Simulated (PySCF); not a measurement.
Run report: C2H6FNSi, NMR shielding calculation

C2H6FNSi, computed with GIAO PBE0/pcSseg-1 NMR shielding, non-relativistic, gas phase (PySCF 2.14.0).

The geometry comes from this level: GFN2-xTB, MD frame at 800 fs, 300 K. It belongs to a series of runs on one base structure; here: MD frame at 800 fs, 300 K. Figures and captions count atoms from 1; the log counts them from 0 in places.

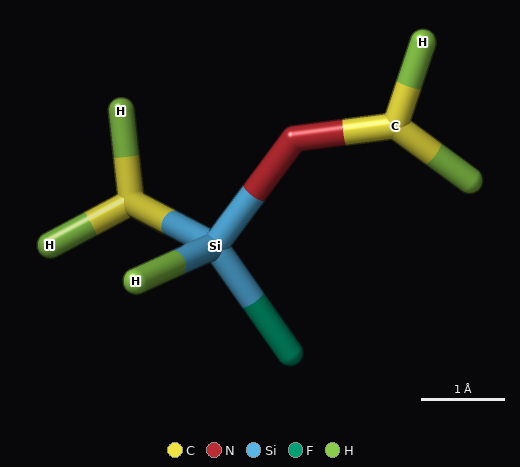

*The input geometry (stick view, seen at a tilt).*

Bond lengths as drawn: C–H 1.09 to 1.17 Å, C–N 1.25 Å, C–Si 1.90 Å, F–Si 1.65 Å, H–Si 1.46 Å and N–Si 1.71 Å.

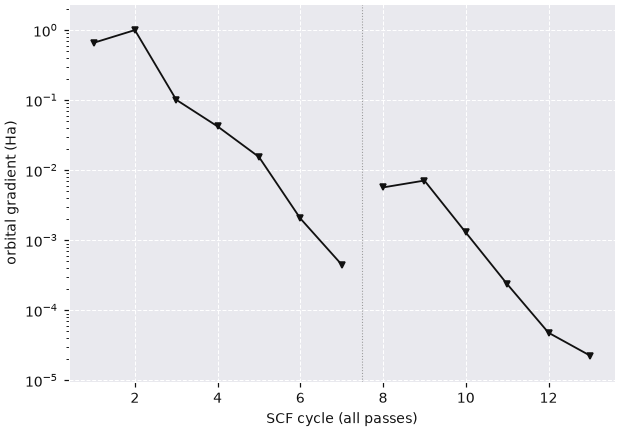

*Convergence of the self-consistent field: orbital gradient against the SCF cycle. The dotted line marks the change from a coarse to the final integration grid.*

The first 7 cycles use a coarse grid, the final grid takes over at cycle 8, and the field converges after 13 cycles in all.

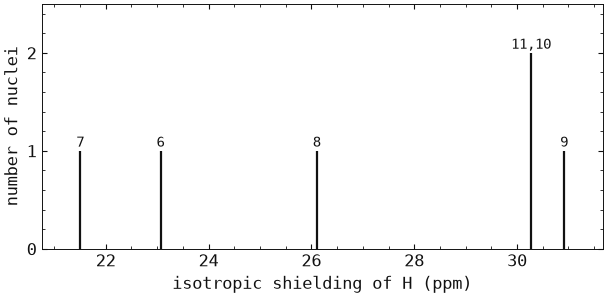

*Isotropic shieldings of the hydrogen nuclei in this fixed geometry, labelled by atom number; shielding grows to the right, so chemical shift grows to the left.*

The least shielded is H7 (21.5 ppm), the most shielded H9 (30.9 ppm).

These pictures come from the run below.

Input file:
```
{"job": {"kind": "nmr", "xc": "PBE0", "basis": "pcSseg-1", "pop": false}, "charge": 0, "multiplicity": 1}
C     -1.292500    -0.469800     1.343000
N     -1.162600    -0.319200     0.109900
Si    -0.231700    -1.103800    -1.084900
C      0.907200     0.159600    -1.933200
F      0.709700    -2.295000    -0.436400
H     -1.855300     0.299200     1.872400
H     -0.709700    -1.130100     2.106100
H     -1.047200    -1.698600    -2.138800
H      1.923800     0.245800    -1.541000
H      1.034200    -0.133500    -3.008200
H      0.436800     1.171100    -1.832300
```

The first line tells a small driver script what to run in PySCF; the rest is the geometry in Å.

Command:
```bash
OMP_NUM_THREADS=1 python <driver script> task.json out
```

Log:
```
coarse grid: 9664 points
cycle   1  E = -523.4356934199  dE =  2.889e-01  |g| = 6.592e-01  |ddm| = 2.875e+00
cycle   2  E = -523.3383344553  dE =  9.736e-02  |g| = 1.003e+00  |ddm| = 1.120e+00
cycle   3  E = -523.5162987924  dE = -1.780e-01  |g| = 1.015e-01  |ddm| = 6.905e-01
cycle   4  E = -523.5183325509  dE = -2.034e-03  |g| = 4.224e-02  |ddm| = 8.833e-02
cycle   5  E = -523.5186721501  dE = -3.396e-04  |g| = 1.548e-02  |ddm| = 3.269e-02
cycle   6  E = -523.5187162648  dE = -4.411e-05  |g| = 2.052e-03  |ddm| = 1.136e-02
cycle   7  E = -523.5187171617  dE = -8.969e-07  |g| = 4.494e-04  |ddm| = 1.919e-03
final grid: 89176 points
cycle   8  E = -523.5510514459  dE = -1.491e-05  |g| = 5.689e-03  |ddm| = 1.283e-02
cycle   9  E = -523.5510473371  dE =  4.109e-06  |g| = 7.128e-03  |ddm| = 9.774e-03
cycle  10  E = -523.5510591445  dE = -1.181e-05  |g| = 1.293e-03  |ddm| = 5.570e-03
cycle  11  E = -523.5510594929  dE = -3.485e-07  |g| = 2.371e-04  |ddm| = 8.625e-04
cycle  12  E = -523.5510595042  dE = -1.122e-08  |g| = 4.792e-05  |ddm| = 1.776e-04
cycle  13  E = -523.5510595045  dE = -3.736e-10  |g| = 2.265e-05  |ddm| = 4.854e-05
converged SCF energy = -523.5510595045

GIAO shielding tensors (ppm)
atom      isotropic    diamagn.    paramagn.     s11        s22        s33       span
  0 C        8.498     253.308    -244.810    -76.554    -28.948    130.997    207.552
  1 N     -146.662     330.018    -476.680   -496.818   -178.410    235.243    732.062
  2 Si     361.370     879.303    -517.933    322.135    365.343    396.632     74.497
  3 C      182.910     256.180     -73.270    176.210    180.206    192.315     16.105
  4 F      351.266     471.504    -120.237    326.919    346.796    380.084     53.166
  5 H       23.065      29.185      -6.120     21.438     23.204     24.554      3.116
  6 H       21.504      27.991      -6.487     20.565     21.344     22.604      2.039
  7 H       26.105      28.343      -2.239     22.866     24.370     31.077      8.210
  8 H       30.916      31.933      -1.017     27.084     28.208     37.455     10.371
  9 H       30.285      27.884       2.401     26.636     27.573     36.646     10.010
 10 H       30.262      31.526      -1.264     26.058     27.899     36.829     10.771
```

Key numbers:

- outcome: converged
- total energy: −523.551060 hartree
- HOMO: −7.42 eV
- LUMO: −1.27 eV
- dipole moment: 1.31 D
- isotropic shielding, C: 8.5 to 182.9 ppm
- isotropic shielding, N: −146.7 ppm
- isotropic shielding, Si: 361.4 ppm
- isotropic shielding, F: 351.3 ppm
- isotropic shielding, H: 21.5 to 30.9 ppm
- hardware: 1 CPU thread, shared host
- wall time: 17 s
- peak memory: 0.58 GiB

Hardware used: one thread of Intel Xeon at 2.5 GHz. The machine was shared with other jobs.
